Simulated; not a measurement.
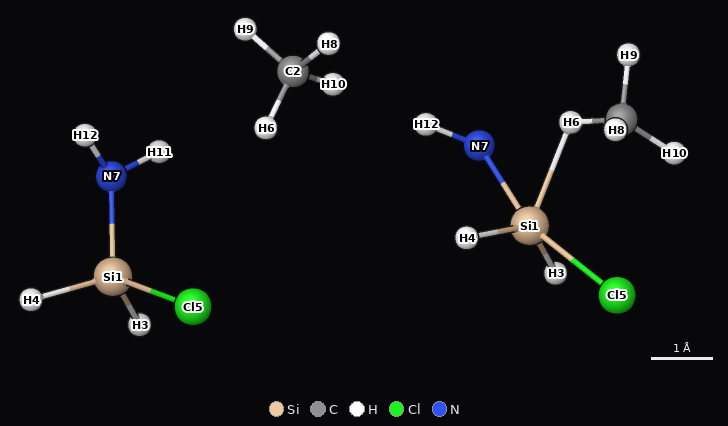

Two geometries of CH$_{8}$ClNSi (started from a transition state, displaced along its imaginary mode), drawn at one scale. One is the start of a relaxation, the other its converged end. Style: ball-and-stick. Shown at a tilt.

Theory: RKS PBE0-D4/def2-TZVP. Set-up: force threshold 0.005 eV/Å; at most 200 steps.

**Which of the two is the end point?**

The left one is the relaxed one. H8 moves most after the best rigid fit: 1.90 Å. Largest moves by element: H 1.90 Å, Si 1.26 Å, Cl 1.01 Å, C 0.99 Å, N 0.52 Å. Some distances before and after: Si1–C2 2.365 → 4.598 Å, Si1–H6 1.824 → 3.766 Å, Si1–Cl5 2.216 → 2.074 Å, C2–H6 0.996 → 1.089 Å. Among the angles between lasting bonds that change: Cl5–Si1–N7 163.1° → 115.2°, H3–Si1–H4 133.6° → 113.3°, H6–C2–H9 91.7° → 109.8°. After 60 accepted moves (78 points after the start) the energy has fallen by 2.767 eV. Largest force component: 5.4 eV/Å at the start, 0.0047 eV/Å at the end. The line search rejected the trial steps at points 8, 13, 16, 33, 35, 38, 47, 48 and more of the run, counted from 0. The forces were under the threshold at step 18 (counted from 0), but the run went on from there. The run took 2.8 min on 4 threads of Arm Neoverse V2, on a shared host.
